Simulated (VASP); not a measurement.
Band-structure run of BaZrO3 (part 1 of 2)

BaZrO3 (Pm-3m, 5 atoms in the cell), computed with Kohn-Sham DFT of a periodic cell, PBE, VASP PAW PBE potentials, recommended, no spin polarisation (VASP 6.6.1).

The structure was built on a prototype by a generator; it need not be a known phase.

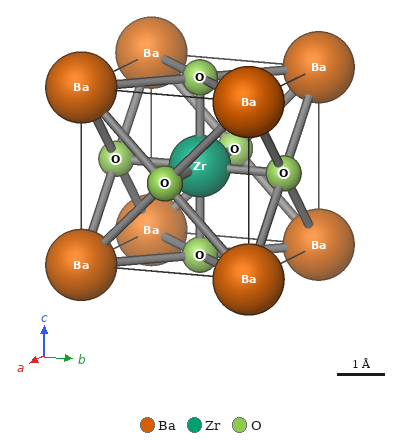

The structure as given in the input (ball-and-stick view of the cell of the calculation, seen slightly off an axis).

## INCAR
```
SYSTEM = BaZrO3
PREC = Accurate
ENCUT = 230
EDIFF = 1E-6
ISMEAR = 0
SIGMA = 0.02
LREAL = .False.
LASPH = .True.
NELM = 100
ALGO = Fast
ISIF = 2
LWAVE = .False.
LCHARG = .False.
LMAXMIX = 4
GGA = PE
NBANDS = 28
KPAR = 2
```

## KPOINTS
```
regular mesh
0
Gamma
  6 6 6
  0 0 0
```

## KPOINTS_OPT
```
path GXMGRX,MR
10
line-mode
reciprocal
 0.0000000000  0.0000000000  0.0000000000  G
 0.0000000000  0.5000000000  0.0000000000  X

 0.0000000000  0.5000000000  0.0000000000  X
 0.5000000000  0.5000000000  0.0000000000  M

 0.5000000000  0.5000000000  0.0000000000  M
 0.0000000000  0.0000000000  0.0000000000  G

 0.0000000000  0.0000000000  0.0000000000  G
 0.5000000000  0.5000000000  0.5000000000  R

 0.5000000000  0.5000000000  0.5000000000  R
 0.0000000000  0.5000000000  0.0000000000  X

 0.5000000000  0.5000000000  0.0000000000  M
 0.5000000000  0.5000000000  0.5000000000  R
```

## POSCAR
```
BaZrO3                                  
1.0
    3.9053481129      0.0000000000      0.0000000000
    0.0000000000      3.9053481129      0.0000000000
   -0.0000000000     -0.0000000000      3.9053481129
  Ba              Zr              O             
     1     1     3
Direct
     0.0000000000000000    0.0000000000000000    0.0000000000000000
     0.5000000000000000    0.5000000000000000    0.5000000000000000
     0.5000000000000000    0.5000000000000000    0.0000000000000000
     0.0000000000000000    0.5000000000000000    0.5000000000000000
     0.5000000000000000    0.0000000000000000    0.5000000000000000
```

Machine: 2 threads of Intel Xeon @ 2.90GHz (Ice Lake), 360 GiB of memory available, shared host.

Launched with:
```bash
cat potpaw_PBE.64/Ba_sv/POTCAR potpaw_PBE.64/Zr_sv/POTCAR potpaw_PBE.64/O/POTCAR > POTCAR
mpirun -np 2 vasp_std > vasp.out
```

## OSZICAR
```
N       E                     dE             d eps       ncg     rms          rms(c)
DAV:   1     0.173669165815E+03    0.17367E+03   -0.14029E+04  1152   0.768E+02
DAV:   2    -0.324268506309E+02   -0.20610E+03   -0.19779E+03  1392   0.256E+02
DAV:   3    -0.436337094358E+02   -0.11207E+02   -0.11169E+02  1812   0.496E+01
DAV:   4    -0.437899088838E+02   -0.15620E+00   -0.15610E+00  1412   0.508E+00
DAV:   5    -0.437931785415E+02   -0.32697E-02   -0.32694E-02  1488   0.569E-01    0.454E+01
RMM:   6    -0.402681492459E+02    0.35250E+01   -0.77051E+00  1154   0.125E+01    0.216E+01
RMM:   7    -0.401447526529E+02    0.12340E+00   -0.18130E+00  1351   0.520E+00    0.769E+00
RMM:   8    -0.401139453831E+02    0.30807E-01   -0.42232E-01  1403   0.353E+00    0.172E+00
RMM:   9    -0.401045157491E+02    0.94296E-02   -0.10929E-01  1589   0.139E+00    0.416E-01
RMM:  10    -0.401077818176E+02   -0.32661E-02   -0.42043E-02  1683   0.628E-01    0.379E-01
RMM:  11    -0.401087833099E+02   -0.10015E-02   -0.11286E-02  1559   0.498E-01    0.217E-01
RMM:  12    -0.401083286581E+02    0.45465E-03   -0.61067E-03  1652   0.301E-01    0.548E-02
RMM:  13    -0.401085651397E+02   -0.23648E-03   -0.24679E-03  1741   0.150E-01    0.484E-02
RMM:  14    -0.401086589303E+02   -0.93791E-04   -0.10309E-03  1779   0.860E-02    0.139E-02
RMM:  15    -0.401087104706E+02   -0.51540E-04   -0.56195E-04  1646   0.542E-02    0.109E-02
RMM:  16    -0.401087387601E+02   -0.28290E-04   -0.30297E-04  1433   0.360E-02    0.755E-03
RMM:  17    -0.401087564319E+02   -0.17672E-04   -0.19348E-04  1286   0.254E-02    0.755E-03
RMM:  18    -0.401087666581E+02   -0.10226E-04   -0.12064E-04  1357   0.225E-02    0.194E-02
RMM:  19    -0.401087744835E+02   -0.78254E-05   -0.80062E-05  1360   0.218E-02    0.275E-03
RMM:  20    -0.401087791079E+02   -0.46244E-05   -0.51880E-05  1102   0.126E-02    0.592E-03
RMM:  21    -0.401087824665E+02   -0.33586E-05   -0.36919E-05   882   0.917E-03    0.572E-03
RMM:  22    -0.401087848040E+02   -0.23375E-05   -0.25200E-05   897   0.768E-03    0.488E-03
RMM:  23    -0.401087866723E+02   -0.18683E-05   -0.19658E-05   924   0.672E-03    0.372E-03
RMM:  24    -0.401087878469E+02   -0.11746E-05   -0.13515E-05   802   0.542E-03    0.407E-03
RMM:  25    -0.401087887048E+02   -0.85787E-06   -0.95841E-06   855   0.462E-03
   1 F= -.40108789E+02 E0= -.40108789E+02  d E =-.223308E-56
       N       E                     dE             ncg
DAV:   1    -0.102152334537E+04   -0.11961E+05     1152
DAV:   2    -0.497200476300E+04   -0.39505E+04     1364
DAV:   3    -0.521069775764E+04   -0.23869E+03     1812
DAV:   4    -0.521412397235E+04   -0.34262E+01     1492
DAV:   5    -0.521417290104E+04   -0.48929E-01     1420
DAV:   6    -0.521417437027E+04   -0.14692E-02     1532
DAV:   7    -0.521417438066E+04   -0.10389E-04     1320
DAV:   8    -0.521417438079E+04   -0.13254E-06      908
       N       E                     dE             ncg
DAV:   1    -0.108101784590E+04   -0.11833E+05     1152
DAV:   2    -0.496769589652E+04   -0.38867E+04     1384
DAV:   3    -0.520135998923E+04   -0.23366E+03     1736
DAV:   4    -0.520515608430E+04   -0.37961E+01     1472
DAV:   5    -0.520521743631E+04   -0.61352E-01     1432
DAV:   6    -0.520521923125E+04   -0.17949E-02     1476
DAV:   7    -0.520521926912E+04   -0.37870E-04     1200
DAV:   8    -0.520521927148E+04   -0.23637E-05      920
DAV:   9    -0.520521927153E+04   -0.51543E-07      712
       N       E                     dE             ncg
DAV:   1    -0.111440168911E+04   -0.19754E+05     1152
DAV:   2    -0.514291966209E+04   -0.40285E+04     1408
DAV:   3    -0.537763254682E+04   -0.23471E+03     1844
DAV:   4    -0.538111875710E+04   -0.34862E+01     1360
DAV:   5    -0.538117317619E+04   -0.54419E-01     1492
DAV:   6    -0.538117458675E+04   -0.14106E-02     1460
DAV:   7    -0.538117459882E+04   -0.12071E-04     1436
DAV:   8    -0.538117459901E+04   -0.18907E-06      964
```

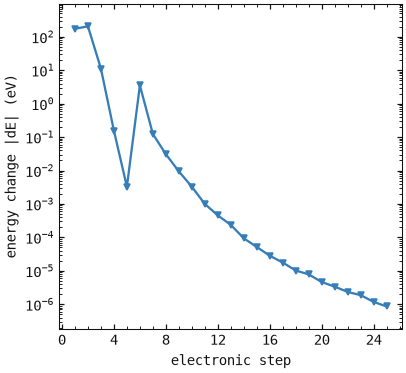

Convergence of the self-consistent field: energy change |dE| against the electronic step. It takes 25 electronic steps. The density is held fixed in the first few steps, and dE rises again when its update begins.

## Parts of OUTCAR
```
SYSTEM = BaZrO3
   PREC = Accurate
   ENCUT = 230
   EDIFF = 1E-6
   ISMEAR = 0
   LREAL = .False.
   LASPH = .True.
   NELM = 100
   ISIF = 2
   GGA = PE

 ion  position               nearest neighbor table
   1  0.000  0.000  0.000-   3 2.76   4 2.76   5 2.76   4 2.76   5 2.76   3 2.76   4 2.76   4 2.76
                             3 2.76   5 2.76   5 2.76   3 2.76   2 3.38   2 3.38   2 3.38   2 3.38
   2  0.500  0.500  0.500-   3 1.95   4 1.95   5 1.95   3 1.95   5 1.95   4 1.95   1 3.38   1 3.38
                             1 3.38   1 3.38   1 3.38   1 3.38   1 3.38   1 3.38
   3  0.500  0.500  0.000-   2 1.95   2 1.95   1 2.76   1 2.76   1 2.76   1 2.76
   4  0.000  0.500  0.500-   2 1.95   2 1.95   1 2.76   1 2.76   1 2.76   1 2.76
   5  0.500  0.000  0.500-   2 1.95   2 1.95   1 2.76   1 2.76   1 2.76   1 2.76

  LATTYP: Found a simple cubic cell.
 ALAT       =     3.9053481129

  Lattice vectors:

 A1 = (   3.9053481129,   0.0000000000,   0.0000000000)
 A2 = (   0.0000000000,   3.9053481129,   0.0000000000)
 A3 = (   0.0000000000,   0.0000000000,   3.9053481129)

Analysis of symmetry for initial positions (statically):
=====================================================================
 Subroutine PRICEL returns:
 Original cell was already a primitive cell.

 Routine SETGRP: Setting up the symmetry group for a
 simple cubic supercell.

 Subroutine GETGRP returns: Found 48 space group operations
 (whereof 48 operations were pure point group operations)
 out of a pool of 48 trial point group operations.

The static configuration has the point symmetry O_h .

Analysis of symmetry for dynamics (positions and initial velocities):
=====================================================================
 Subroutine PRICEL returns:
 Original cell was already a primitive cell.

 Routine SETGRP: Setting up the symmetry group for a
 simple cubic supercell.

 Subroutine GETGRP returns: Found 48 space group operations
 (whereof 48 operations were pure point group operations)
 out of a pool of 48 trial point group operations.

The dynamic configuration has the point symmetry O_h .

 Subroutine INISYM returns: Found 48 space group operations
 (whereof 48 operations are pure point group operations),
 and found     1 'primitive' translations

----------------------------------------------------------------------------------------

                                     Primitive cell

  volume of cell :      59.5634

  direct lattice vectors                    reciprocal lattice vectors
     3.905348113  0.000000000  0.000000000     0.256059120  0.000000000  0.000000000
     0.000000000  3.905348113  0.000000000     0.000000000  0.256059120  0.000000000
     0.000000000  0.000000000  3.905348113     0.000000000  0.000000000  0.256059120

  length of vectors
     3.905348113  3.905348113  3.905348113     0.256059120  0.256059120  0.256059120

  position of ions in fractional coordinates (direct lattice)
     0.000000000  0.000000000  0.000000000
     0.500000000  0.500000000  0.500000000
     0.500000000  0.500000000  0.000000000
     0.000000000  0.500000000  0.500000000
     0.500000000  0.000000000  0.500000000

  ion indices of the primitive-cell ions
   primitive index   ion index
                 1           1
                 2           2
                 3           3
                 4           4
                 5           5

----------------------------------------------------------------------------------------

 KPOINTS: regular mesh

Automatic generation of k-mesh.
 Grid dimensions read from file:
 generate k-points for:    6    6    6

 Generating k-lattice:

  Cartesian coordinates                     Fractional coordinates (reciprocal lattice)
     0.042676520  0.000000000  0.000000000     0.166666667  0.000000000  0.000000000
     0.000000000  0.042676520  0.000000000     0.000000000  0.166666667  0.000000000
     0.000000000  0.000000000  0.042676520     0.000000000  0.000000000  0.166666667

  Length of vectors
     0.042676520  0.042676520  0.042676520

  Shift w.r.t. Gamma in fractional coordinates (k-lattice)
     0.000000000  0.000000000  0.000000000

 Subroutine IBZKPT returns following result:
 ===========================================

 Found     20 irreducible k-points:

 Following reciprocal coordinates:
            Coordinates               Weight
  0.000000  0.000000  0.000000      1.000000
  0.166667  0.000000  0.000000      6.000000
  0.333333  0.000000  0.000000      6.000000
  0.500000  0.000000  0.000000      3.000000
  0.166667  0.166667  0.000000     12.000000
  0.333333  0.166667  0.000000     24.000000
  0.500000  0.166667  0.000000     12.000000
  0.333333  0.333333  0.000000     12.000000
  0.500000  0.333333  0.000000     12.000000
  0.500000  0.500000  0.000000      3.000000
  0.166667  0.166667  0.166667      8.000000
  0.333333  0.166667  0.166667     24.000000
  0.500000  0.166667  0.166667     12.000000
  0.333333  0.333333  0.166667     24.000000
  0.500000  0.333333  0.166667     24.000000
  0.500000  0.500000  0.166667      6.000000
  0.333333  0.333333  0.333333      8.000000
  0.500000  0.333333  0.333333     12.000000
  0.500000  0.500000  0.333333      6.000000
  0.500000  0.500000  0.500000      1.000000
```

The PBE band structure behind this (5 atoms in its input) took 24 s of wall time on 2 MPI ranks of Intel Xeon Platinum 8375C (Ice Lake). The machine was shared with other jobs, which can slow a run.
